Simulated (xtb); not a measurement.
# CH10SSi3 (SMILES [SiH3]C[SiH2]S[SiH3]): GFN2-xTB

What is the vertical ionisation energy of CH10SSi3 at GFN2-xTB? 

The calculation is run with xtb 6.7.1.

16 further runs of the same task are left out: 16 set aside as unsound or not needed.

### Step 1. The system as given

CH10SSi3 has 15 atoms, charge 0, and is taken as a singlet. SMILES: `[SiH3]C[SiH2]S[SiH3]`. The coordinates come from a GFN2-xTB relaxation. This is one conformer, not always the lowest.

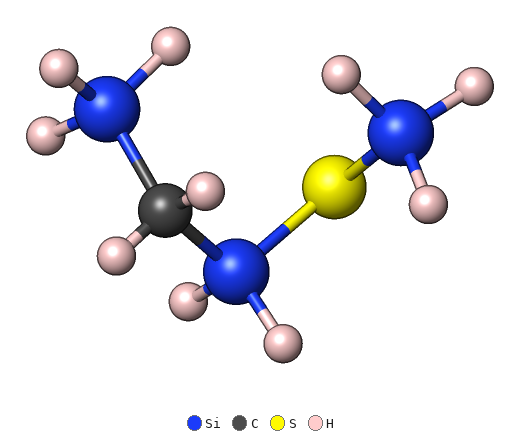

The structure, seen from a chosen angle (silicon blue, carbon dark grey, sulfur yellow, hydrogen pink).

### Step 2. Energy and gradient at GFN2-xTB

File xtb.inp:

```
$chrg 0
$spin 0
$end
```

File struc.xyz:

```xyz
15

Si    -1.53913000     0.80930000     1.38505000
C      0.33450000     0.49968000     1.22008000
Si     0.83471000    -1.23029000     0.63229000
S     -0.07630000    -1.70861000    -1.26240000
Si     0.48812000    -0.08684000    -2.53678000
H     -1.73664000     2.20612000     1.78790000
H     -2.08111000    -0.08254000     2.41058000
H     -2.20764000     0.58337000     0.10459000
H      0.75385000     1.24187000     0.53880000
H      0.80651000     0.67659000     2.18640000
H      2.28379000    -1.31444000     0.44039000
H      0.34344000    -2.29424000     1.49488000
H     -0.17864000     1.13043000    -2.08671000
H      1.93671000     0.08235000    -2.46634000
H      0.03783000    -0.51274000    -3.84873000
```

On the command line:

```bash
xtb struc.xyz --json --input xtb.inp --grad | tee xtb.out
```

The program printed:

```text
* xtb version 6.7.1
[...]
          :  # basis functions                  54          :
[...]
          :  # electrons                        32          :
[...]
          :  Hamiltonian                  GFN2-xTB          :
[...]
          :  net charge                          0          :
          :  unpaired electrons                  0          :
[...]
   *** convergence criteria satisfied after 15 iterations ***
[...]
         ::                     SUMMARY                     ::
         :::::::::::::::::::::::::::::::::::::::::::::::::::::
         :: total energy             -15.722653051080 Eh    ::
         :: gradient norm              0.000734183050 Eh/a0 ::
         :: HOMO-LUMO gap              4.421579599894 eV    ::
         ::.................................................::
         :: SCC energy               -15.872272341256 Eh    ::
         :: -> isotropic ES            0.048724836056 Eh    ::
         :: -> anisotropic ES          0.004308174307 Eh    ::
         :: -> anisotropic XC          0.005705239938 Eh    ::
         :: -> dispersion             -0.013657778809 Eh    ::
         :: repulsion energy           0.149619290176 Eh    ::
         :: add. restraining           0.000000000000 Eh    ::
         :: total charge               0.000000000000 e     ::
         :::::::::::::::::::::::::::::::::::::::::::::::::::::
[...]
        16        2.0000           -0.3664214              -9.9708 (HOMO)
        17                         -0.2039313              -5.5493 (LUMO)
[...]
     #   Z          covCN         q      C6AA      α(0)
     1  14          3.671     0.455    98.453    19.014
     2   6          3.598    -0.250    26.285     7.418
     3  14          3.641     0.500    97.608    18.947
     4  16          1.750    -0.490   163.060    21.494
     5  14          3.645     0.486    97.917    18.974
     6   1          0.917    -0.104     5.692     3.732
     7   1          0.918    -0.099     5.545     3.683
     8   1          0.919    -0.099     5.515     3.673
     9   1          0.924     0.019     2.754     2.595
    10   1          0.925     0.014     2.830     2.631
    11   1          0.918    -0.087     5.119     3.539
    12   1          0.920    -0.078     4.839     3.440
    13   1          0.919    -0.094     5.361     3.621
    14   1          0.919    -0.095     5.400     3.634
[...]
     #   Z sym  total        # sym  WBO       # sym  WBO       # sym  WBO
 ---------------------------------------------------------------------------
     1  14      3.623 --     8      0.900     7      0.900     2      0.897
                             6      0.894
     2   6      3.965 --    10      0.985     9      0.978     3      0.924
                             1      0.897
     3  14      3.676 --     2      0.924     4      0.901    12      0.888
                            11      0.879
     4  16      2.090 --     5      0.980     3      0.901
     5  14      3.711 --     4      0.980    15      0.897    14      0.891
                            13      0.890
     6   1      0.989 --     1      0.894
     7   1      0.990 --     1      0.900
     8   1      0.990 --     1      0.900
     9   1      1.000 --     2      0.978
[...]
molecular dipole:
                 x           y           z       tot (Debye)
 q only:        0.267       0.749       0.393
   full:        0.593       1.003       0.408       3.139
molecular quadrupole (traceless):
[...]
          | TOTAL ENERGY              -15.722653051080 Eh   |
          | GRADIENT NORM               0.000734183050 Eh/α |
          | HOMO-LUMO GAP               4.421579599894 eV   |
           -------------------------------------------------
[...]
```

Standard error:

```text
normal termination of xtb
```

Run time: 0.034 s. Hardware: 1 thread of Arm Neoverse V1, shared host.

### Step 3. The doublet cation

File xcontrol:

```
$chrg 1
$spin 1
$end
```

File start.xyz:

```xyz
15

Si    -1.539130     0.809300     1.385050
C      0.334500     0.499680     1.220080
Si     0.834710    -1.230290     0.632290
S     -0.076300    -1.708610    -1.262400
Si     0.488120    -0.086840    -2.536780
H     -1.736640     2.206120     1.787900
H     -2.081110    -0.082540     2.410580
H     -2.207640     0.583370     0.104590
H      0.753850     1.241870     0.538800
H      0.806510     0.676590     2.186400
H      2.283790    -1.314440     0.440390
H      0.343440    -2.294240     1.494880
H     -0.178640     1.130430    -2.086710
H      1.936710     0.082350    -2.466340
H      0.037830    -0.512740    -3.848730
```

On the command line:

```bash
xtb start.xyz --grad -I xcontrol --gfn 2 > out.txt 2> xtb.err
```

The program printed, cut to the lines that bear on the results:

```text
* xtb version 6.7.1
[...]
          :  # basis functions                  54          :
[...]
          :  # electrons                        31          :
[...]
          :  Hamiltonian                  GFN2-xTB          :
[...]
          :  net charge                          1          :
          :  unpaired electrons                  1          :
[...]
   *** convergence criteria satisfied after 21 iterations ***
[...]
         ::                     SUMMARY                     ::
         :::::::::::::::::::::::::::::::::::::::::::::::::::::
         :: total energy             -15.250929286244 Eh    ::
         :: gradient norm              0.043384817679 Eh/a0 ::
         :: HOMO-LUMO gap              5.209045756334 eV    ::
         ::.................................................::
         :: SCC energy               -15.400548576420 Eh    ::
         :: -> isotropic ES            0.119645689741 Eh    ::
         :: -> anisotropic ES         -0.002974633682 Eh    ::
         :: -> anisotropic XC          0.001031427368 Eh    ::
         :: -> dispersion             -0.011686482937 Eh    ::
         :: repulsion energy           0.149619290176 Eh    ::
         :: add. restraining           0.000000000000 Eh    ::
         :: total charge               1.000000000012 e     ::
         :::::::::::::::::::::::::::::::::::::::::::::::::::::
[...]
        16        1.0214           -0.5652199             -15.3804 (HOMO)
        17                         -0.3737910             -10.1714 (LUMO)
[...]
molecular dipole:
                 x           y           z       tot (Debye)
 q only:        0.375      -0.021      -0.233
   full:        0.617       0.033      -0.281       1.725
molecular quadrupole (traceless):
[...]
          | TOTAL ENERGY              -15.250929286244 Eh   |
          | GRADIENT NORM               0.043384817679 Eh/α |
          | HOMO-LUMO GAP               5.209045756334 eV   |
           -------------------------------------------------
[...]
```

Standard error:

```text
normal termination of xtb
```

Wall time 0.038 s (1 thread of Arm Neoverse V1, shared host).

### Step 4. What came out

At GFN2-xTB:

| quantity | value |
| --- | --- |
| singlet CH10SSi3: total energy | -15.72265 Eh |
| singlet CH10SSi3: dipole moment | 3.14 D |
| singlet CH10SSi3: HOMO energy | -9.97 eV |
| singlet CH10SSi3: LUMO energy | -5.55 eV |
| singlet CH10SSi3: HOMO–LUMO gap | 4.42 eV |
| singlet CH10SSi3: dispersion energy | -35.86 kJ/mol |
| singlet CH10SSi3: largest force on an atom | 0.027 eV/Å |
| singlet CH10SSi3: mean polarisability (D4 model) | 119.8 bohr³ |
| doublet cation: total energy | -15.25093 Eh |
| doublet cation: HOMO energy (partly filled) | -15.38 eV |
| doublet cation: LUMO energy | -10.17 eV |
| doublet cation: dispersion energy | -30.68 kJ/mol |
| doublet cation: largest force on an atom | 1.455 eV/Å |
| doublet cation: mean polarisability (D4 model) | 112.9 bohr³ |
| vertical ionisation energy (to the doublet cation) | 12.836 eV |

Removing an electron at fixed nuclei costs 12.84 eV (1239 kJ/mol). xTB total energies overstate such differences by several eV unless an empirical shift is taken off; none is applied here. Mulliken charges (singlet CH10SSi3) run from -0.49 on S4 to +0.50 on Si3. Mulliken charges (doublet cation) run from -0.24 on C2 to +0.52 on Si3.
